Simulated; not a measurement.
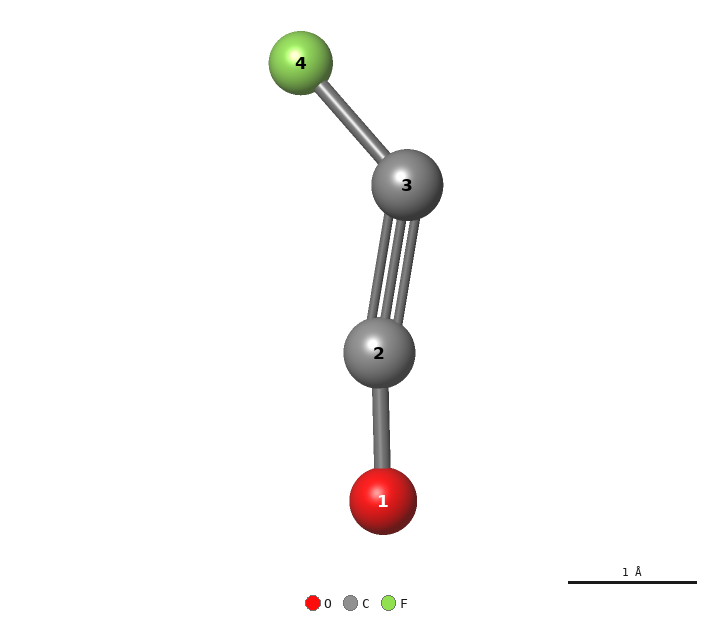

Source: calculation with the program.

Orthographic view with a scale bar. Charge 0, doublet. Geometry: moved along internal coordinates away from the minimum.

Give an XYZ file in the frame of the picture: x to the right, y up, z towards the viewer, origin at the mean of the atomic positions.

```xyz
4
C2FO
O    0.12  -1.76  -0.05
C    0.09  -0.60   0.01
C    0.31   0.71   0.17
F   -0.52   1.66  -0.13
```

Run time: the run behind this (4 atoms in its input) took 4.1 s of wall time on 2 threads (processor not recorded). The program was a development build.
